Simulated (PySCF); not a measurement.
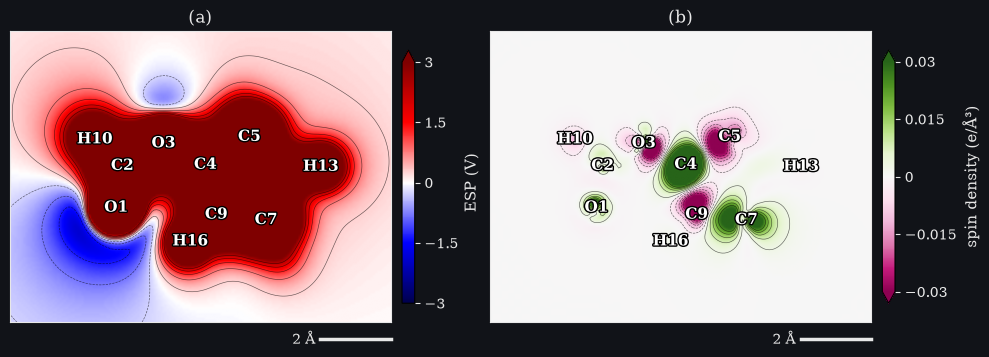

Figure. C₆H₇O₃ (doublet). (a) molecular electrostatic potential; (b) spin density on the plane of atoms O3, C2 and H10.

Geometry: GFN2-xTB.

The calculation used UKS B3LYP, pcH-1 on C H O, non-relativistic, mean-field spin-orbit, GIAO (PySCF 2.14.0, density-fitted response routines).

```tsv
atom	x (Å)	y (Å)	z (Å)
O	2.9798	0.9813	-0.1744
C	2.8417	-0.1998	-0.3641
O	1.6936	-0.8830	-0.3978
C	0.4772	-0.3228	-0.2796
C	-0.7361	-1.1883	-0.1618
C	-1.7742	-0.3106	0.5666
C	-1.2801	1.1102	0.3666
O	-0.9918	1.4478	-0.9507
C	0.1137	1.0826	-0.1373
H	3.6620	-0.9113	-0.5336
H	-0.5161	-2.1142	0.3710
H	-1.1041	-1.4623	-1.1568
H	-2.7769	-0.4445	0.1633
H	-1.7943	-0.5340	1.6335
H	-1.6514	1.9057	1.0009
H	0.8494	1.8522	0.0426
```

**What does the map show?**

- The plane passes through O, C and H nuclei.
- The unpaired spin (1 electron) lies mostly on C4 (about 0.5), O8 (about 0.1) and O3 (about 0.1), in electrons by Hirshfeld's partition.
- Outside the dense part of the molecule the potential is most negative (−1.9 V) near O1.

Timing: the PySCF run behind this (16 atoms in its input) needed 1.7 min of wall time on one thread of Arm Neoverse V1, with a peak memory of 0.95 GiB. The host was shared with other jobs, which can slow a run.
